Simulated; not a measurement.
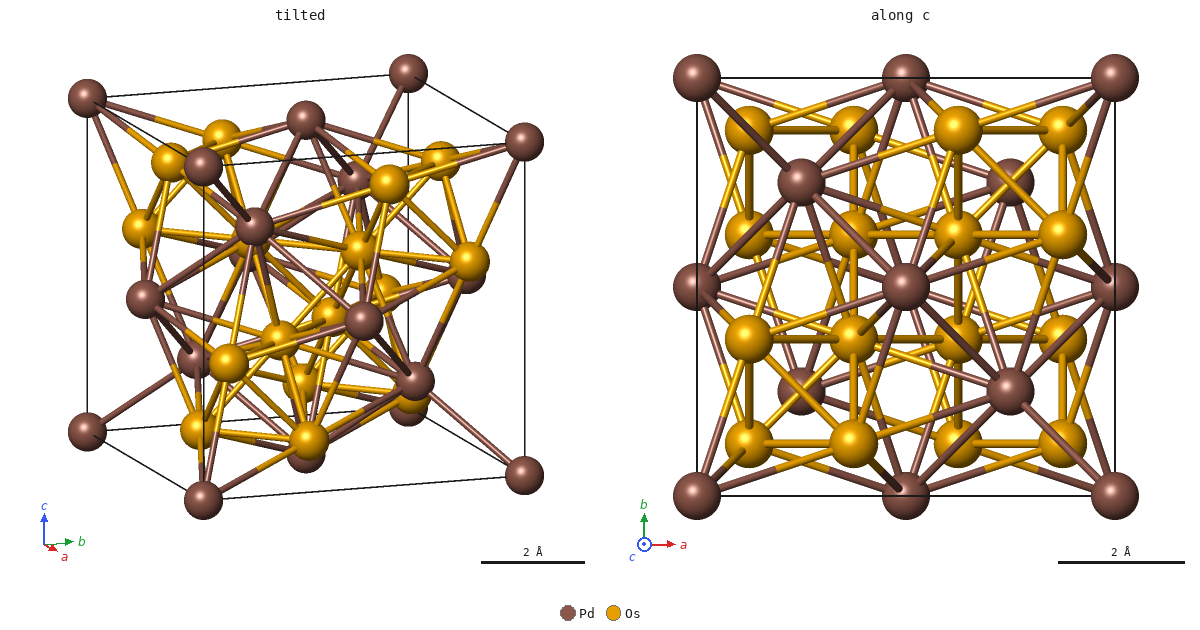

This ball-and-stick model is shown slightly off an axis and along the c axis. The edges of the conventional unit cell are marked. Cell: a = 6.66 Å, b = 6.66 Å, c = 6.66 Å, α = 90.00°, β = 90.00°, γ = 90.00°.

Where the cell comes from: a generated cell, made by putting these elements into a known structure type (the compound may or may not exist in this form). No relaxation was applied. It was run through an electronic-structure code as a DFT input.

### State composition, symmetry and coordination.

This is Os2Pd. It takes space group Fd-3m (No. 227) on a face-centred cubic lattice. This arrangement goes by the name cubic Laves phase (C15, MgCu₂ type). Content of the cell: 16 Os, 8 Pd (Z = 8). About every Pd there are twelve Os and four Pd (about 2.8 Å to Os, 2.9 Å to Pd). The Os atoms are each bonded to six Pd and six Os (about 2.8 Å to Pd, 2.4 Å to Os). The bonds build a three-dimensional framework.

Computational set-up: DFT, PAW plane waves, r2SCAN, spin-orbit, a basis cut at 500 eV, k-points about 0.23 Å⁻¹ apart, cold smearing of 0.026 eV, no moments seeded, so the run stays non-magnetic, spinor wavefunctions.

### Is it conducting or gapped at this level?

A metal: bands cross the Fermi level.

### List the Bader charges.

Os +0.01 e; Pd -0.02 e.

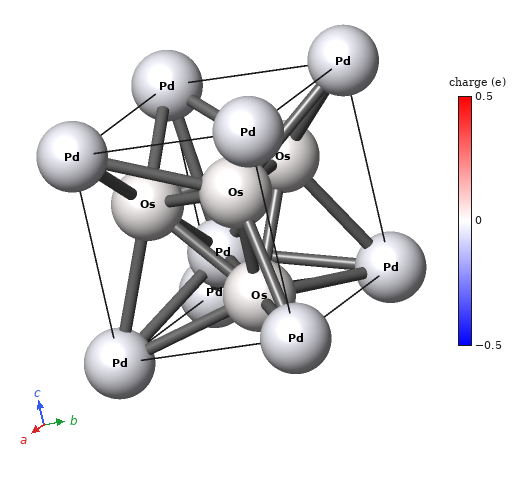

The atoms coloured by those charges. The run's cell of 6 atoms is drawn, so axes and origin can differ from the first picture.

### Do the forces and the stress vanish for this geometry?

No. All forces vanish to within 0.01 eV/Å. The pressure is 115.8 GPa, so the cell would expand.

Cost: the run behind this (6 atoms in its input) took 67 s on 2 threads (processor not recorded). The program was a development build.
